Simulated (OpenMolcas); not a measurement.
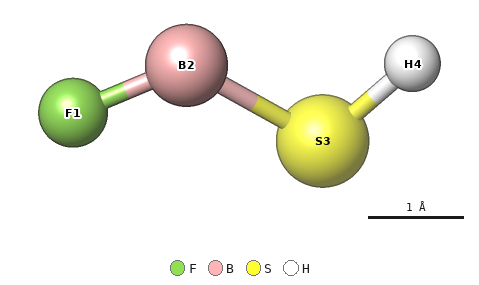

Fig. 1: The structure as given in the input (ball-and-stick view, seen at a tilt; atoms are numbered from 1 in the order of the input). Bond lengths as drawn: B–F 1.31 Å, B–S 1.78 Å and H–S 1.33 Å.

Property calculation of BHSF

System: BHSF, multiplicity 2.
Method: PW6B95/3-21G, UKS, PCM solvent water (OpenMolcas 26.06).

The run did not end well. The geometry comes from this level: GFN2-xTB.

Input file
```
&GATEWAY
  Coord=mol.xyz
  Basis=3-21G
  Group=NoSym
  RICD
  RF-Input
  PCM-Model
  Solvent=water
  End of RF-Input

&SEWARD

&SCF
  UHF
  Spin=2
  KSDFT=HYB_MGGA_XC_PW6B95
  PrOrbitals=1 1
```

File mol.xyz
```
4

F      0.760730    -0.506270     1.617160
B      0.510810     0.215070     0.548970
S     -0.672630    -0.357000    -0.646230
H     -0.598920     0.648210    -1.519900
```

Launch command:
```bash
export MOLCAS_MEM=1
pymolcas job.input > job.log
```

The program's output
```
--- Start Module: gateway ---

                                              &GATEWAY

                       available to each process: 1.0 MB of memory, 1 thread

---------------------------------------------------------------------------------------------
  Nr.	 Label		Type		Offset		Length	   Atime	  Address
---------------------------------------------------------------------------------------------
  1	FILETABL    	CHAR	-88012264424200	       26929           5	[0xaaaae0cc9060]
---------------------------------------------------------------------------------------------
Maximal available memory for Molcas = 973071
 ?mma_allo_?D: error: out-of-memory
 label: dbsc
  available (kB):          973
  required  (kB):         1456

--- Stop Module: gateway /rc=-6 ---

.########################.
.# Non-zero return code #.
.########################.

    Timing: Wall=0.04 User=0.02 System=0.02
```

Outcome

```tsv
quantity	value
outcome	ended with an error
hardware	1 thread of Arm Neoverse V1, 24 GiB of memory available, shared host
peak memory	0.21 GiB
```

Diagnosis

Some settings of this run were drawn to be unusual or wrong (mem set to 1 (from default)). The run ended with an error.

Run time: the OpenMolcas run behind this (4 atoms in its input) lasted 0.24 s of wall time on one thread of Arm Neoverse V1. The machine was shared, so the time is rough.
